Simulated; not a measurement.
# Aqueous NH4+ and F-, 4.6 mol of salt per kg of water at 300 K (84 atoms): cheaper and dearer calculations compared, part 3 of 3

One fixed geometry of aqueous NH4+ and F-, 4.6 mol of salt per kg of water at 300 K (84 atoms) is solved on a ladder of settings. A setting counts as converged where the r.m.s. difference of forces stays under 1 % of the r.m.s. force.

Kohn-Sham DFT, PBE+D3(BJ), PAW (set soft_2), plane waves.

The cell: 2 N, 56 H, 24 O and 2 F. The network of contacts between molecules at the start is that of the classical potential that made the cell. The concentration wasn't checked against solubility and may exceed it. The density was typed from a rule of thumb and may lie off the real one at this temperature. The Brillouin zone is sampled at Γ only, in a cell whose shortest periodic width is 9 Å.

So far. Step 8 (Functional RPBE+D3(BJ)): Forces differ from the reference by 59 meV/Å r.m.s., 9.8 % of their size; the pressure by +0.27 GPa and the gap by +0.15 eV. Step 9 (Norm-conserving potentials (1320 eV)): Forces differ from the reference by 23 meV/Å r.m.s., 3.9 % of their size; the pressure by -0.18 GPa and the gap by -0.020 eV. It took 26 s and 11 cycles; the reference's time can't be set against it, since the two runs asked for unlike analyses.

### Step 10. Cutoff 200 eV

The basis is cut, and this run measures the price in accuracy. It goes from 420 to 200 eV.

This step: Kohn-Sham DFT, PBE+D3(BJ), PAW (set soft_2), plane waves.

Contents of input.yaml:

```yaml
crystal:
  lattice:
    - [9.20558, 0.0, 0.0]
    - [0.0, 9.20558, 0.0]
    - [0.0, 0.0, 9.20558]
  atoms:
    [... the 84 atom lines of step 2 ...]
kpoints:
  mp_grid: { grid: [1, 1, 1] }
hamiltonian:
  xc: pbe
  dispersion: d3bj
scf:
  occupations: { method: gaussian, width: 0.025 }
output:
  forces: true
  stress: true
  populations: true
  dos:
    method: { smearing: { sigma: 0.1 } }
    de: 0.1
    projected: { site_lists: { F: [F], H: [H], "N": ["N"], O: [O] } }
  eigenvalues: true
basis:
  ecutwfc: "200 eV"
```

On the command line:

```console
> dft run input.yaml --threads 4 --pin off --max-ram 8192MiB --backend cpu --events-out ev --progress --plain --runs-dir out
```

Numbers of over 12 decimals in the logs are rounded to 6 here.

What it wrote:

```text
Warning: basis.ecutwfc = 200 eV is below the records' recommended 420 eV, and the density's cutoff is lower with it unless basis.ecutrho_ratio is high enough to keep the records' density cutoff: compare with a run at a higher cutoff
[...]
Crystal: 84 atoms, lattice volume = 780.106 Å³
Basis set: ecut = 200 eV, 4945 PW (Γ), exchange–correlation on 90×90×90 points (8 copies of the dense FFT grid, shifted against one another)
Bands: 196, of which v1, the nominal top of the filled ones, is band 112 counted from 1 (111 counted from 0)
Symmetry: 1 space group operations
[...]
k-points: 1
[...]
SCF iter   1: F=—  HF=-16725.440391 eV  |F-HF|=—  |Δ(HF+E_count)|=         —  Δρ=1.22e-1  dr2=4.49e1  ethr=1.77e-3  ⟨swp⟩=6.0  Hψ=873  notcnv=0  defer=42
[...]
SCF iter  10: F=-16709.797569 eV  HF=-16709.797569 eV  |F-HF|=1.91e-9  |Δ(HF+E_count)|=   1.07e-8  Δρ=1.01e-6  dr2=5.18e-9  ethr=4.46e-11  ⟨swp⟩=4.0  Hψ=465  notcnv=0
SCF 1 converged in 10 iterations: F = -16709.797569 eV  dr2 = 5.18e-9
[...]
SCF converged after 10 iterations
Free energy (F): -16709.797569 eV
[...]
Internal energy: -16709.797569 eV  (E = F + TS)
E sigma→0 (E₀):  -16709.797569 eV
Fermi energy:    0.376957 eV
[...]
--- Forces (eV/Å), atoms counted from 1 ---
  atom   1  N      1.40320591    -2.26791458     0.87987464
  atom   2  H     -0.60247189     0.11124161     0.74561991
  atom   3  H     -0.85803859     1.20353591     0.57874822
  atom   4  H     -0.04608429     1.42974970    -0.58073515
  atom   5  H     -0.21174929     0.18208566    -1.03850442
  atom   6  N      1.77604837    -1.48416374     0.97638783
  atom   7  H     -0.53839580     0.83518824    -0.26832025
  atom   8  H      0.55063831     0.56912876    -0.42429188
  atom   9  H     -0.24509889     0.33169996     0.36721890
  atom  10  H     -0.96671471     0.15755166    -0.77216124
  atom  11  O      0.32909637    -2.14752136    -0.50330810
  atom  12  H     -1.44177248     0.68971891    -0.97263449
  atom  13  H      1.28981380     0.59378896     1.34776180
  atom  14  O      0.36750510     0.12930564     0.32948843
[...]
atom  83  F      0.13524122     0.24132566    -0.37659002
  atom  84  F      0.21498881     0.27351954     0.42947603
  max |Σ_I F_I| component: 9.61e-4 eV/Å
--- Stress (GPa, compression-positive) ---
       -4.844180       1.113762      -0.306330
        1.113762      -3.474970      -0.797049
       -0.306330      -0.797049      -3.908943
  P = ⅓ Tr σ = -4.0760 GPa (-40.760 kbar)
--- Band table (eV) ---
[...]
--- Löwdin populations: 84 sites ---
  site symbol       q [e]
     0      N      5.5359
     1      H      0.6391
     2      H      0.6673
[...]
83      F      7.6331
  spilling = 0.009719 (of n_electrons = 224.000000)
```

Run time: 2.8 s. Hardware: 4 threads of Arm Neoverse V2, shared host; peak memory 0.43 GiB.

The program notes that the cutoff lies under the one recommended for these potentials.

Forces differ from the reference by 552 meV/Å r.m.s., 92 % of their size, far over a tolerance of 1 %; the energy by +2369 meV/atom, the pressure by -2.4 GPa and the gap by -0.38 eV. The setting is coarser than the default on purpose.

### Step 11. Another setting: basis.ecutrho_ratio = 12

Changed here: basis.ecutrho_ratio = 12.

input.yaml: that of step 10 with these lines changed.

```diff
@@ -17,5 +17,5 @@
   stress: true
-  populations: true
+  populations: intrinsic
   dos:
-    method: { smearing: { sigma: 0.1 } }
+    method: { smearing: { sigma: 0.08 } }
     de: 0.1
@@ -24,2 +24,2 @@
 basis:
-  ecutwfc: "200 eV"
+  ecutrho_ratio: 12
```

What it wrote:

```text
[...]
Crystal: 84 atoms, lattice volume = 780.106 Å³
Basis set: ecut = 420 eV, 15275 PW (Γ), exchange–correlation on 216×216×216 points (8 copies of the dense FFT grid, shifted against one another)
Bands: 196, of which v1, the nominal top of the filled ones, is band 112 counted from 1 (111 counted from 0)
Symmetry: 1 space group operations
[...]
k-points: 1
[...]
SCF iter   1: F=—  HF=-16908.831981 eV  |F-HF|=—  |Δ(HF+E_count)|=         —  Δρ=3.23e-3  dr2=9.15e-2  ethr=1.77e-3  ⟨swp⟩=6.0  Hψ=889  notcnv=0  defer=38
[...]
SCF iter   8: F=—  HF=-16908.775035 eV  |F-HF|=—  |Δ(HF+E_count)|=   2.80e-7  Δρ=5.30e-6  dr2=1.66e-7  ethr=3.70e-10  ⟨swp⟩=3.0  Hψ=238  notcnv=0  defer=77
SCF iter   9: F=-16908.775035 eV  HF=-16908.775035 eV  |F-HF|=8.95e-9  |Δ(HF+E_count)|=   1.71e-8  Δρ=2.04e-6  dr2=2.31e-8  ethr=4.46e-11  ⟨swp⟩=13.0  Hψ=1153  notcnv=0
SCF 1 converged in 9 iterations: F = -16908.775035 eV  dr2 = 2.31e-8
[...]
SCF converged after 9 iterations
Free energy (F): -16908.775035 eV
[...]
Internal energy: -16908.775035 eV  (E = F + TS)
E sigma→0 (E₀):  -16908.775035 eV
Fermi energy:    0.510242 eV
[...]
Σ components = -16908.775035   (vs F -16908.775035, Δ=0.00e0)
--- Forces (eV/Å), atoms counted from 1 ---
  atom   1  N      1.61817182    -2.21030976     1.09922477
  atom   2  H     -0.78503652    -0.31509463     0.51267029
  atom   3  H     -0.52032313     1.09016552     0.50188385
  atom   4  H     -0.31043215     1.78297175    -0.88452133
[...]
atom  84  F      0.04229587     0.24334796     0.67518931
  max |Σ_I F_I| component: 4.84e-5 eV/Å
--- Stress (GPa, compression-positive) ---
       -2.379863       0.780375      -0.137893
        0.780375      -0.873395      -0.498172
       -0.137892      -0.498172      -1.698790
  P = ⅓ Tr σ = -1.6507 GPa (-16.507 kbar)
--- Band table (eV) ---
[...]
--- intrinsic populations: 84 sites ---
  site symbol       q [e]
     0      N      5.6187
     1      H      0.6550
     2      H      0.6844
[...]
83      F      7.6111
  spilling = 0.000000 (of n_electrons = 224.000000)
```

Wall time 7.7 s (4 threads); peak memory 1.7 GiB.

Forces differ from the reference by 0.004 meV/Å r.m.s., 7.0e-4 % of their size, well within a tolerance of 1 %.

Runs without a result: support functions high (refused).

### Step 12. The ladder side by side

Each row is set against the plane-wave reference (Kohn-Sham DFT, PBE+D3(BJ), PAW (set soft_2), plane waves; r.m.s. force component 0.598 eV/Å). Energies are set beside the reference only for runs with its functional, potentials and electron count. The program adds a Pulay correction for the finite basis to its stress, so pressure follows the cutoff otherwise than in a code without one. Times are for 4 threads of Arm Neoverse V2, shared host. The reference's time includes grids, which some other runs skip.

```
                                 run  Δ force, r.m.s. (meV/Å)  share of r.m.s. force (%)  Δ energy (meV/atom)  Δ pressure (GPa)  Δ gap (eV)  cycles   time  host memory (GiB)
                           reference                        -                          -                    -                 -           -       9  5.9 s               0.80
                      dispersion off                     2.56                      0.427                    -             0.679           0       9    5 s               0.80
             functional HSE06+D3(BJ)                      337                       56.4                    -             -2.29        1.85      15   56 s                1.4
   functional r2SCAN+D3(BJ) (500 eV)                      255                       42.6                    -             -2.11       0.608       9   19 s                2.1
                       accuracy high                    0.011                     0.0018                    0                 0           0      11  5.9 s               0.86
              functional RPBE+D3(BJ)                     58.8                       9.83                    -             0.271       0.151       9  5.1 s                0.8
norm-conserving potentials (1320 eV)                     23.4                       3.91                    -            -0.182     -0.0199      11   26 s                2.9
                       cutoff 200 eV                      552                       92.3                 2369             -2.43      -0.381      10  2.8 s               0.43
            basis.ecutrho_ratio = 12                    0.004                     7.0e-4              -0.0021                 0           0       9  7.7 s                1.7
```

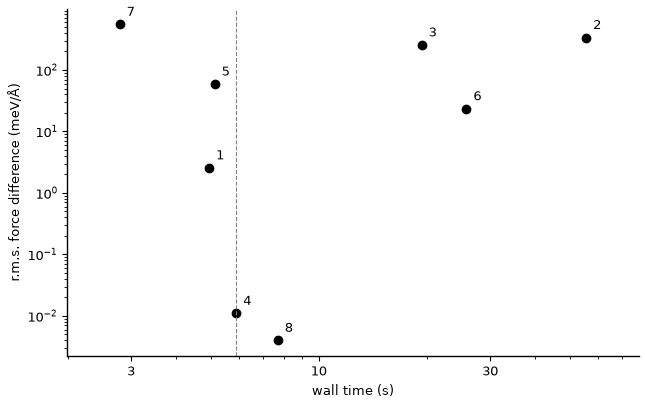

Force difference from the reference against wall time; the dashed line marks the reference's time. Points: 1 dispersion off; 2 functional HSE06+D3(BJ); 3 functional r2SCAN+D3(BJ) (500 eV); 4 accuracy high; 5 functional RPBE+D3(BJ); 6 norm-conserving potentials (1320 eV); 7 cutoff 200 eV; 8 basis.ecutrho_ratio = 12.

### Step 13. The reference in detail

The comparisons rest on this run, so its electronic structure is set out here.

Length of the force by element:

```csv
element,coordination,atoms,mean length of the force (eV/Å),spread,least,most
F,all,2,0.574,0.145,0.428,0.719
H,all,56,0.963,0.364,0.190,2.01
N,all,2,2.77,0.182,2.59,2.95
O,all,24,0.702,0.343,0.0527,1.40
```

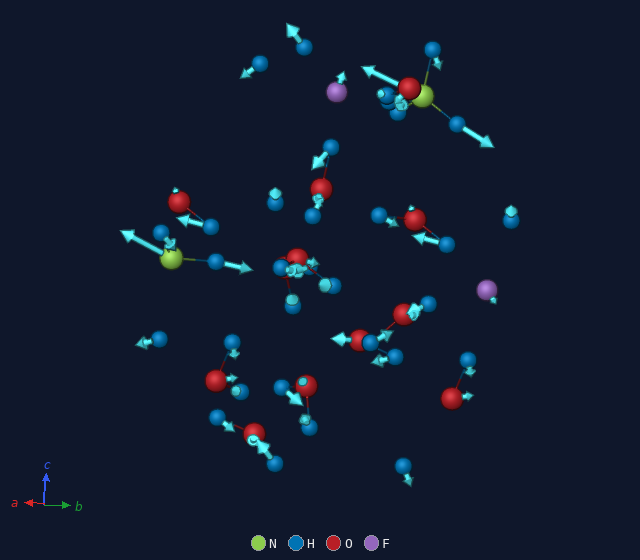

Forces as arrows; the longest in the cell is 2.95 eV/Å. Drawn is a slice 4 Å thick, seen at a slant to the ac plane. Bonds to atoms that aren't drawn are left out.

Intrinsic-atomic-orbital charges by element:

```csv
element,coordination,atoms,mean charge (e),spread,least,most
F,all,2,-0.585,0.0263,-0.611,-0.559
H,all,56,0.372,0.0186,0.316,0.397
N,all,2,-0.619,1.0e-4,-0.619,-0.619
O,all,24,-0.767,0.0295,-0.839,-0.719
```

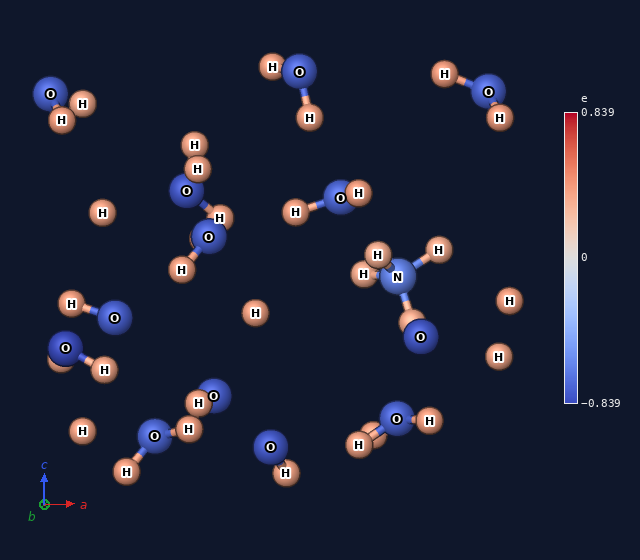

Atoms coloured by intrinsic-atomic-orbital charge. Drawn is a slice 4 Å thick, seen along the normal of the ac plane. Bonds to atoms that aren't drawn are left out.

Density of states as counts of states in windows of 1 eV (from the Fermi level), total and the larger projections:

```
from (eV)  to (eV)  total   O p   H s  F p  N p
      -10       -9   34.4  20.6  10.1  0.5  2.5
       -9       -8   21.9  10.4   6.3  0.3  4.6
       -8       -7    1.6   0.9   0.5  0.0  0.2
       -7       -6   14.6   9.8   1.5  1.5  0.1
       -6       -5   20.3  14.6   1.3  2.0  0.4
       -5       -4   24.5  16.4   0.6  5.8  0.3
       -4       -3   36.6  34.5   0.2  1.0  0.3
       -3       -2   10.1   9.8   0.0  0.0  0.1
       -2       -1    2.0   2.0   0.0  0.0  0.0
       -1        1    0.0   0.0   0.0  0.0  0.0
        1        2    2.0   0.1   1.3  0.0  0.0
        2        3    0.0   0.0   0.0  0.0  0.0
        3        4    6.8   0.7   3.8  0.0  0.0
        4        5    7.0   0.6   3.8  0.0  0.0
```

Between -25 and -10 eV lie 58 more states.

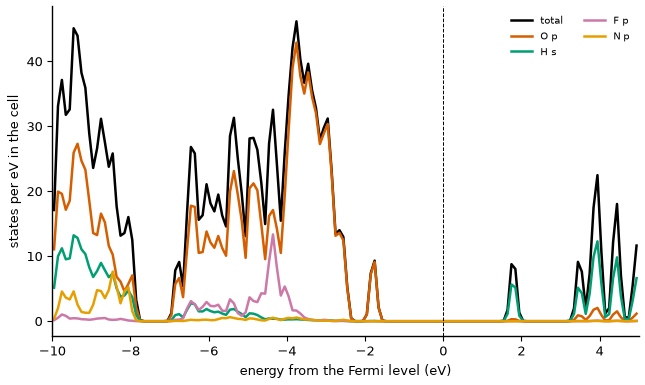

Total and projected density of states, with the broadening of the input.

The levels nearest the highest filled one (over half full), pooled over k-points and spins:

```csv
level less the highest filled one (eV),occupation
-1.19,2
-1.11,2
-1.06,2
-0.891,2
-0.755,2
0,2
3.58,0
5.28,0
5.61,0
5.72,0
5.77,0
6.18,0
```

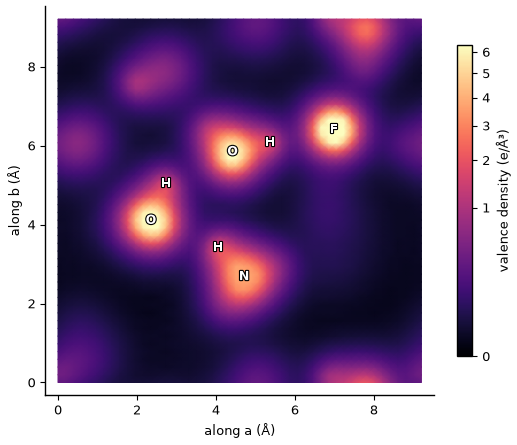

Valence density in the ab plane at fractional z = 0.475, with atoms of N and H and O and F within 0.2 Å of it. It is the smooth field of the valence electrons, not physical close to the nuclei. The map starts off the cell's origin, so that atoms lie inside it. The colour scale is stretched toward low values.

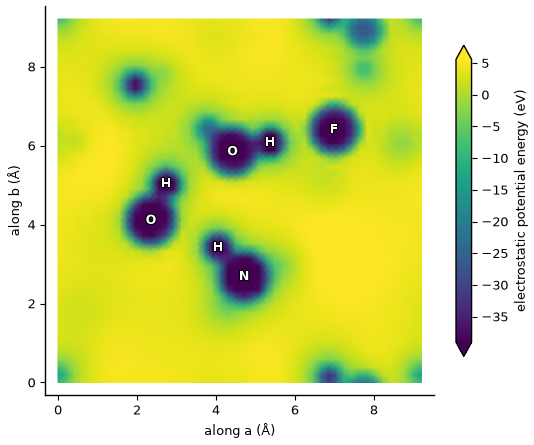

Electrostatic potential energy in the ab plane at fractional z = 0.475, with atoms of N and H and O and F within 0.2 Å of it. With pseudopotentials it is smooth inside the atoms' cores, unlike the true potential. The map starts off the cell's origin, so that atoms lie inside it.

Mean intrinsic-atomic-orbital charges: F -0.58, H +0.37, N -0.62, O -0.77 e. The largest share in the top eV of filled states is O p (98 % of the projected weight), and in the lowest eV of empty states H s (70 % of the projected weight).

### Step 14. Local order

Bonds and neighbours are counted at the geometry of the runs.

Density 1.08 g/cm³, 9.287 Å³ an atom.

Pair distribution functions g(r), in bins of 0.2 Å:

| r (Å) | total | H-H | H-O | H-F | H-N | O-O | O-F |
| --- | --- | --- | --- | --- | --- | --- | --- |
| 0.90 | 2.40 | 0.00 | 5.85 | 0.00 | 5.85 | 0.00 | 0.00 |
| 1.10 | 2.48 | 0.00 | 5.25 | 0.00 | 14.85 | 0.00 | 0.00 |
| 1.30 | 0.00 | 0.00 | 0.00 | 0.00 | 0.00 | 0.00 | 0.00 |
| 1.50 | 0.11 | 0.16 | 0.00 | 1.11 | 0.00 | 0.00 | 0.00 |
| 1.70 | 1.71 | 2.55 | 0.93 | 6.82 | 0.00 | 0.00 | 0.00 |
| 1.90 | 0.70 | 0.39 | 1.19 | 2.50 | 0.00 | 0.00 | 0.00 |
| 2.10 | 0.56 | 0.89 | 0.42 | 0.00 | 0.00 | 0.00 | 0.00 |
| 2.30 | 0.63 | 1.16 | 0.26 | 0.52 | 0.00 | 0.00 | 0.00 |
| 2.50 | 0.70 | 1.07 | 0.52 | 0.00 | 0.43 | 0.00 | 1.01 |
| 2.70 | 0.81 | 0.73 | 0.41 | 0.36 | 0.00 | 2.04 | 7.14 |
| 2.90 | 0.98 | 0.80 | 0.78 | 1.32 | 0.35 | 2.35 | 0.81 |
| 3.10 | 0.98 | 0.76 | 1.18 | 1.98 | 1.13 | 0.93 | 0.00 |
| 3.30 | 1.23 | 0.91 | 1.76 | 0.52 | 2.55 | 0.60 | 0.60 |
| 3.50 | 1.25 | 1.14 | 1.38 | 0.92 | 1.57 | 1.49 | 1.04 |
| 3.70 | 1.02 | 1.15 | 0.96 | 0.80 | 1.23 | 0.87 | 0.00 |
| 3.90 | 1.02 | 1.12 | 1.01 | 0.75 | 1.11 | 0.72 | 0.89 |
| 4.10 | 1.18 | 1.27 | 1.16 | 0.99 | 1.00 | 1.41 | 0.39 |
| 4.30 | 0.95 | 0.98 | 0.90 | 1.20 | 0.45 | 0.82 | 1.05 |
| 4.50 | 0.88 | 0.86 | 0.91 | 0.95 | 0.42 | 0.95 | 1.58 |

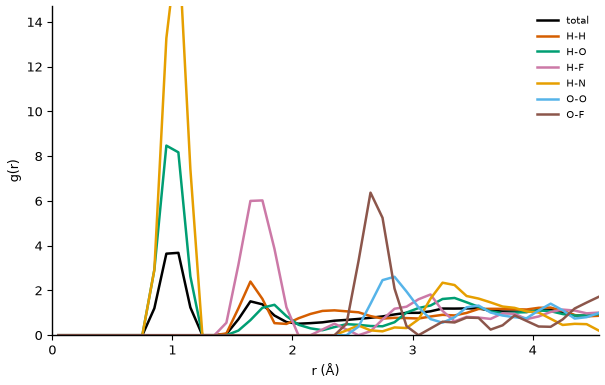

Pair distribution functions, lightly smoothed, with peaks cut at 14.

Bonds by pair of elements; cutoffs follow the first minimum of g(r), held within bounds set by covalent radii, and pairs that aren't listed don't count as bonded:

| pair A-B | cutoff (Å) | bonds | mean length (Å) | spread (Å) | shortest (Å) | B about A | A about B |
| --- | --- | --- | --- | --- | --- | --- | --- |
| H-O | 1.21 | 48 | 1 | 0 | 1 | 0.857 | 2 |
| H-N | 1.27 | 8 | 1.04 | 0.026 | 0.995 | 0.143 | 4 |

How many atoms have how many bonded neighbours:

```csv
element,mean,0,1,2,4
F,0,2,0,0,0
H,1,0,56,0,0
N,4,0,0,0,2
O,2,0,0,24,0
```

Bond angles, per cent of each kind in bins of 5°:

```csv
angle (°),H-O-H,H-N-H
95–100,0.0,8.3
100–105,0.0,16.7
105–110,100.0,25.0
110–115,0.0,41.7
115–120,0.0,8.3
```

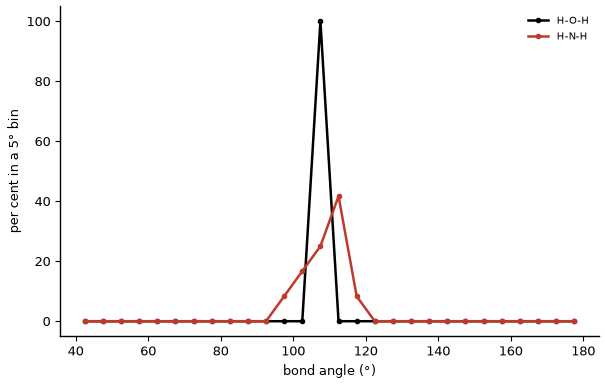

Distributions of the most common bond angles.

Bond angles (no mean is given where the spread exceeds 20°):

```
angle  count  mean (°)  spread (°)
H-O-H     24       110           0
H-N-H     12       109         4.7
```

Hydrogen bonds between water molecules (O–O under 3.5 Å, H–O···O angle under 30°):

```csv
hydrogen bonds to other water,molecules
0,0
1,4
2,5
3,10
4,5
```

First shells of the ions:

| ion | count | shell | mean number |
| --- | --- | --- | --- |
| F | 2 | H within 2.3 A | 5.5 |

With the cutoffs above, all H atoms have 1, all N atoms have 4 and all O atoms have 2 bonded neighbours. The 24 water molecules hold 2.67 hydrogen bonds each to other water on average, with a mean O–O distance of 2.87 Å. Ion shells in this frame: F 5.5 (H within 2.3 Å).

The surroundings of N1, which bears the longest force, nearest first, numbered as they follow in the input and with coordinates relative to it.

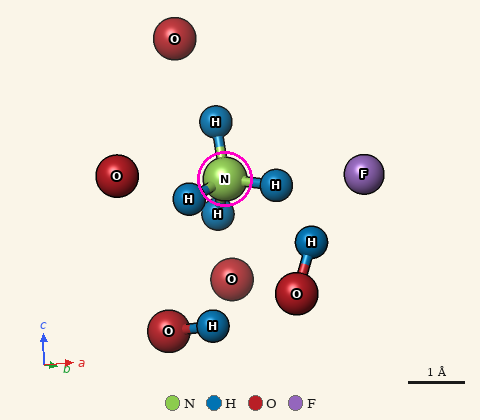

The atoms of the table, within 3.1 Å (arrows a, b, c point along x, y, z); some may hide others; the central atom is ringed.

```csv
atom,x,y,z,distance (Å),bonds,intrinsic-atomic-orbital charge (e),Fx,Fy,Fz (eV/Å)
N1,0.00,0.00,0.00,0.00,4,-0.62,1.62,-2.21,1.10
H4,-0.40,0.71,-0.57,0.99,1,0.34,-0.31,1.78,-0.88
H2,-0.37,-0.88,-0.40,1.03,1,0.34,-0.79,-0.32,0.51
H5,-0.18,0.07,1.04,1.05,1,0.34,-0.26,0.19,-0.68
H3,1.03,-0.17,-0.17,1.06,1,0.32,-0.52,1.09,0.50
H16,1.97,-0.98,-1.27,2.54,1,0.37,0.91,-0.24,-0.95
O80,-1.16,-2.47,-0.05,2.73,2,-0.75,-0.26,-1.08,-0.40
F84,2.78,-0.38,-0.05,2.80,0,-0.61,0.04,0.24,0.68
H63,0.04,-0.90,-2.69,2.84,1,0.37,-0.48,0.52,-0.32
O71,-0.70,2.21,-1.64,2.84,2,-0.75,-0.13,0.25,0.03
O68,-1.12,0.59,2.60,2.89,2,-0.75,-0.32,0.54,0.15
O62,-0.91,-0.59,-2.73,2.93,2,-0.80,-0.01,-0.16,0.32
O14,1.78,-1.29,-2.21,3.12,2,-0.79,-0.37,-0.40,-0.45
```

The column of bonds counts only the pairs H-O within 1.21 Å, H-N within 1.27 Å; other neighbours, such as metal atoms beside each other in a compound, aren't counted, and periodic images can show an atom twice.

### Step 15. Outcome

| Item | Value |
| --- | --- |
| free energy per atom | -201.2949 eV/atom |
| pressure | -1.651 GPa |
| r.m.s. force component | 0.598 eV/Å |
| gap (highest filled to lowest empty level) | 3.581 eV |
| wall time of the 9 DFT runs | 2.2 min |

**Reading.** Tightening the reference moves its forces by 0.0018 % with the preset high at the same cutoff, within the tolerance. No finished run tests a higher cutoff or a denser k-mesh on its own, so convergence there is open. Of the other numerical variants, basis.ecutrho_ratio = 12 (7.0e-4 %) stays within 1 % of the reference; cutoff 200 eV (92 %) lies over 1 %. Among the changes of functional, dispersion, potentials or spin set against this reference, functional HSE06+D3(BJ) moves the forces most, by 337 meV/Å r.m.s. (56 %). The gap changes by +1.85 eV with HSE06 (besides, the parameters of the dispersion term change with the functional).

Between filled and empty levels lie 3.58 eV (at Γ alone); a semilocal functional tends to put such gaps too low. In a disordered cell it changes from sample to sample and from frame to frame. With the cutoffs above, all H atoms have 1, all N atoms have 4 and all O atoms have 2 bonded neighbours. The 24 water molecules hold 2.67 hydrogen bonds each to other water on average, with a mean O–O distance of 2.87 Å.

**Limits.** The force components of 0.60 eV/Å r.m.s. hold both thermal displacement and the mismatch between the potential that made the cell and DFT, above all in bond lengths inside molecules. The pressure of -1.7 GPa is that of one thermal frame, in which the classical model's bond lengths enter as well as the volume, without the kinetic term and with the strain of bonds inside molecules.

[Logs are printed without paths, hosts, clocks, repeated set-up lines and the standing remarks that a program may print on its own settings, such as how far it seeks lower states.]

[Hosts, paths, dates, database ids (printed as entryN), source tags and the programs' standing remarks are cut or masked in the printed files.]
